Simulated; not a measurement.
# Pt/AgBr/Fe, plane by plane

A film of AgBr between Pt and Fe, with empty space beyond the electrodes. The picture shows the structure after relaxing the atoms with PBE.

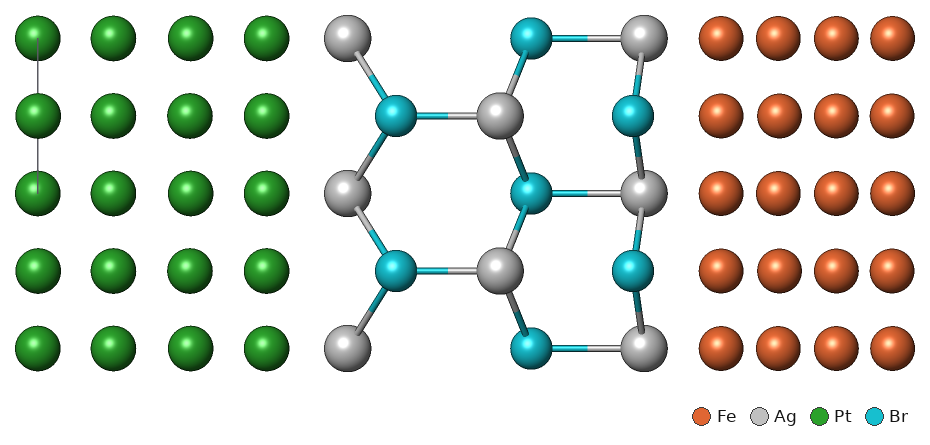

AgBr has the rock-salt structure here. Left to right the picture shows four planes of Pt, three planes that hold Ag and Br, and four planes of Fe. From its first to its last plane the AgBr film measures 6.83 Å. Next to it the electrodes' nearest planes stand 2.70 Å away on the left and 2.11 Å on the right. The film's planes are no longer flat: the atoms of one plane differ in height by up to 1.24 Å. To share one net in the plane, the materials are stretched (+) or compressed (−) along the interface: AgBr by −3.9 % and Fe by −0.8 %.

```
plane          atoms  distance to the next (Å)
    1           2 Pt                      1.93
    2           2 Pt                      1.97
    3           2 Pt                      1.95
    4           2 Pt                      2.70
    5  1 Br and 1 Ag                      3.69
    6  1 Br and 1 Ag                      3.14
    7  1 Br and 1 Ag                      2.11
    8           2 Fe                      1.48
    9           2 Fe                      1.47
   10           2 Fe                      1.43
   11           2 Fe
```

The run (relaxation of atoms, PBE, spin-polarised, Fe8Ag3Pt8Br3, 22 atoms, k-mesh 6×6×1, cutoff 420 eV) took 29 s on 1 × NVIDIA GB200 with 8 threads of Arm Neoverse V2, shared host.
